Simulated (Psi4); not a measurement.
# OCS (carbonyl sulfide): CCSD(T)/6-31G(d) (spherical functions, ints tolerance 1e-08, sweep point 4)

What is the vertical ionisation energy of OCS (carbonyl sulfide) at CCSD(T)/6-31G* (spherical functions, ints tolerance 1e-08, sweep point 4)? 

Program for the calculation: Psi4 1.11.

4 further runs of the same task are left out: 4 set aside as unsound or not needed.

## Step 1: The molecule

OCS: 3 atoms, total charge 0, spin state singlet. SMILES: `O=C=S`. Geometry: relaxed at GFN2-xTB.

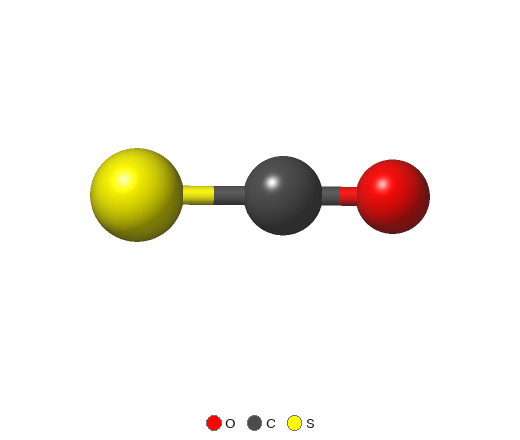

Viewed from a chosen angle; oxygen red, carbon dark grey, sulfur yellow.

## Step 2: The energy at CCSD(T)/6-31G(d) (spherical functions, ints tolerance 1e-08, sweep point 4)

File calc.in:

```
memory 1600 mb

molecule system {
  O      0.917690     0.682680     0.579560
  C      0.092740     0.066300     0.058350
  S     -1.010430    -0.748980    -0.637910
  symmetry c1
}

set basis 6-31G*
set puream true
set scf_type direct
set num_frozen_docc 7
set ints_tolerance 1e-08
set maxiter 60

e_tot, wfn = energy('ccsd(t)', return_wfn=True)
print_variables()
```

Started as:

```sh
psi4 -n 1 calc.in calc.out
```

calc.out:

```text
[...]
  Running in c1 symmetry.
[...]
  Nuclear repulsion =   80.187879623294720
[...]
  Multiplicity = 1
[...]
  Nalpha       = 15
  Nbeta        = 15
[...]
    Number of basis functions: 46
[...]
   @DF-RHF iter   1:  -510.19749611230679   -4.86056e-01   8.03805e-03 DIIS/ADIIS
[...]
   @RHF iter  19:  -510.25709644482231   -1.53477e-12   3.84786e-09 DIIS
[...]
    Orbital Energies [Eh]
    ---------------------
    Doubly Occupied:
       1A    -91.973442     2A    -20.667930     3A    -11.442804
       4A     -8.992513     5A     -6.675458     6A     -6.671106
       7A     -6.671106     8A     -1.510742     9A     -1.105608
      10A     -0.774847    11A     -0.661067    12A     -0.661067
      13A     -0.635780    14A     -0.420719    15A     -0.420719
[...]
  @RHF Final Energy:  -510.25709644482231
   => Energetics <=
    Nuclear Repulsion Energy =             80.1878796232947195
    One-Electron Energy =                -862.3201312973337735
    Two-Electron Energy =                 271.8751552292167162
    Total Energy =                       -510.2570964448223094
[...]
 Multipole Moments:
 ------------------------------------------------------------------------------------
     Multipole            Electronic (a.u.)      Nuclear  (a.u.)        Total (a.u.)
 ------------------------------------------------------------------------------------
 L = 1.  Multiply by 2.5417464519 to convert [e a0] to [Debye]
 Dipole X            :         -0.1748518           -0.0161433           -0.1909951
 Dipole Y            :         -0.1130576           -0.0101472           -0.1232048
 Dipole Z            :         -0.0000000           -0.0000000           -0.0000000
 Magnitude           :                                                    0.2272852
[...]
      * MP2 total energy                      = -510.676359017805964
[...]
      * CCSD total energy                     = -510.682276963673303
[...]
      * CCSD(T) total energy                  = -510.701704687873018
[...]
```

Wall time 8.4 s (1 thread of AMD EPYC 7R43 (Zen 3), shared host); peak memory 0.2 GiB.

## Step 3: The doublet cation

File input.in:

```
memory 1600 mb

molecule mol {
  1 2
  O      0.917690     0.682680     0.579560
  C      0.092740     0.066300     0.058350
  S     -1.010430    -0.748980    -0.637910
  symmetry c1
}

set reference uhf
set puream true
set scf_type direct
set num_frozen_docc 7
set ints_tolerance 1e-08
set maxiter 100

result = energy('ccsd(t)/6-31G*')
```

Started as:

```sh
psi4 -i input.in -o input.out -n 1
```

input.out:

```text
[...]
  Running in c1 symmetry.
[...]
  Nuclear repulsion =   80.187879623294720
[...]
  Multiplicity = 2
[...]
  Nalpha       = 15
  Nbeta        = 14
[...]
    Number of basis functions: 46
[...]
   @DF-UHF iter   1:  -509.77421317127772   -6.27732e-02   9.02856e-03 DIIS/ADIIS
[...]
   @UHF iter  31:  -509.88252580953713   -4.09273e-12   8.99569e-09 DIIS
[...]
   @S^2 Observed:                9.035921469E-01
[...]
    Orbital Energies [Eh]
    ---------------------
    Alpha Occupied:
       1A    -92.330205     2A    -21.013401     3A    -11.712220
       4A     -9.345007     5A     -7.038062     6A     -7.023651
       7A     -7.019275     8A     -1.839906     9A     -1.441044
      10A     -1.085362    11A     -0.999770    12A     -0.966633
      13A     -0.950679    14A     -0.797158    15A     -0.741573
    Alpha Virtual:
      16A     -0.155607    17A     -0.147446    18A     -0.048469
      19A      0.004062    20A      0.217863    21A      0.220992
      22A      0.245871    23A      0.449455    24A      0.488156
      25A      0.489548    26A      0.604853    27A      0.644293
[...]
  @UHF Final Energy:  -509.88252580953713
   => Energetics <=
    Nuclear Repulsion Energy =             80.1878796232947195
    One-Electron Energy =                -852.7623456909018387
    Two-Electron Energy =                 262.6919402580699625
    Total Energy =                       -509.8825258095371282
  UHF NO Occupations:
  HONO-2 :   13  A 1.9967732
  HONO-1 :   14  A 1.9284536
[...]
 Multipole Moments:
 ------------------------------------------------------------------------------------
     Multipole            Electronic (a.u.)      Nuclear  (a.u.)        Total (a.u.)
 ------------------------------------------------------------------------------------
 L = 1.  Multiply by 2.5417464519 to convert [e a0] to [Debye]
 Dipole X            :         -0.4796074           -0.0161433           -0.4957507
 Dipole Y            :         -0.3046554           -0.0101472           -0.3148026
 Dipole Z            :         -0.0000000           -0.0000000           -0.0000000
 Magnitude           :                                                    0.5872558
[...]
      * MP2 total energy                      = -510.257367276078867
[...]
      * CCSD total energy                     = -510.286811332006721
[...]
      * CCSD(T) total energy                     = -510.303748758886854
[...]
```

Run time: 14 s. Hardware: 1 thread of AMD EPYC 7R43 (Zen 3), shared host; peak memory 0.21 GiB.

## Step 4: Summary of results

Level: CCSD(T)/6-31G* (spherical functions, ints tolerance 1e-08, sweep point 4), 7 core orbitals frozen.

| quantity | value |
| --- | --- |
| singlet OCS: total energy | -510.70170 Eh |
| singlet OCS: HOMO energy (Hartree–Fock orbitals) | -11.45 eV |
| singlet OCS: LUMO energy (Hartree–Fock orbitals) | 3.43 eV |
| singlet OCS: HOMO–LUMO gap (Hartree–Fock orbitals) | 14.88 eV |
| singlet OCS: correlation energy (7 core orbitals frozen) | -444.6 mEh |
| singlet OCS: (T) correction | -19.43 mEh |
| singlet OCS: T1 diagnostic | 0.020 |
| doublet cation: total energy | -510.30375 Eh |
| doublet cation: HOMO energy (Hartree–Fock orbitals) (highest over α and β) | -19.29 eV |
| doublet cation: LUMO energy (Hartree–Fock orbitals) (lowest over α and β) | -8.95 eV |
| doublet cation: correlation energy (7 core orbitals frozen) | -421.2 mEh |
| doublet cation: (T) correction | -16.94 mEh |
| doublet cation: ⟨S²⟩ of the reference determinant | 0.904 |
| doublet cation: T1 diagnostic | 0.054 |
| vertical ionisation energy (to the doublet cation) | 10.829 eV |

The vertical ionisation energy comes to 10.83 eV (1045 kJ/mol). The T1 diagnostic (singlet OCS) of 0.020 is above the customary mark for such species, so a single reference may not serve. The triples (singlet OCS) make up 4.4 % of the correlation energy. ⟨S²⟩ (doublet cation) is 0.90 where a pure doublet has 0.75: the reference is spin-contaminated. The T1 diagnostic (doublet cation) of 0.054 is above the customary mark for such species, so a single reference may not serve. The triples (doublet cation) make up 4.0 % of the correlation energy.
